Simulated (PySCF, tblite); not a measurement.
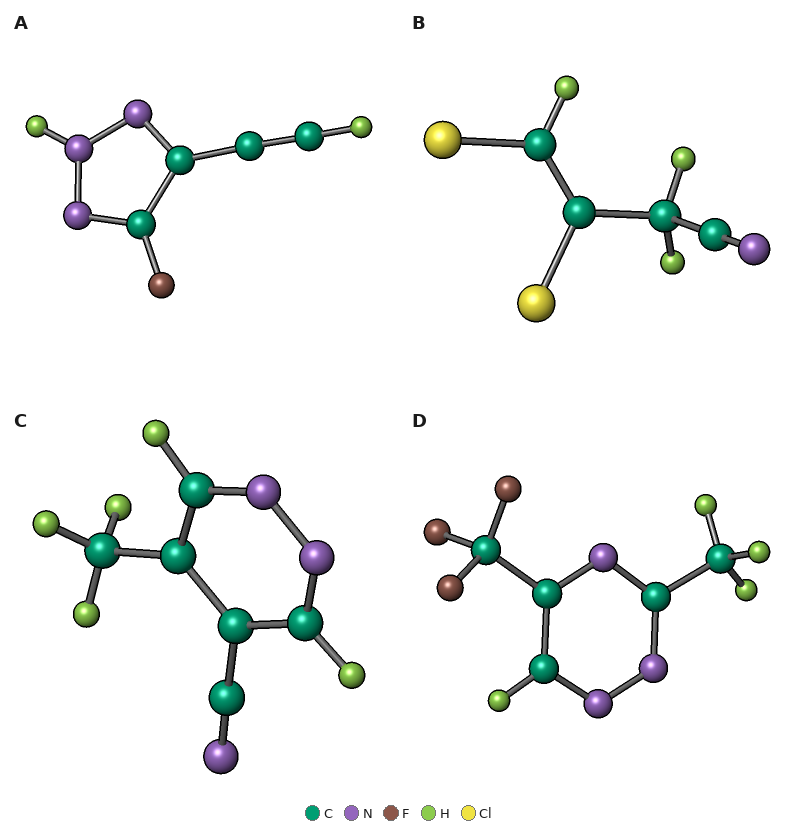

Figure made from geometries relaxed with GFN2-xTB in tblite and tblite.

```xyz
10
charge 0, multiplicity 1
C    -2.5107    0.9376    0.4385
C    -1.4094    0.5022    0.2454
C    -0.1249    0.0091   -0.0331
N     0.6581   -0.6283    0.8334
N     1.7491   -0.9088    0.1666
N     1.7709   -0.5117   -1.0891
C     0.6005    0.0734   -1.2501
F     0.2225    0.6159   -2.3918
H    -3.4726    1.3136    0.6204
H     2.5256   -1.3984    0.5844
```

### Which picture belongs to the input above?

A. The file holds C4H2FN3, `C#Cc1n[nH]nc1F`.

Timing: one of the runs behind this, the B3LYP/pcJ-1 indirect spin-spin coupling run (10 atoms in its input), took 46 s of wall time on one thread (processor not recorded).
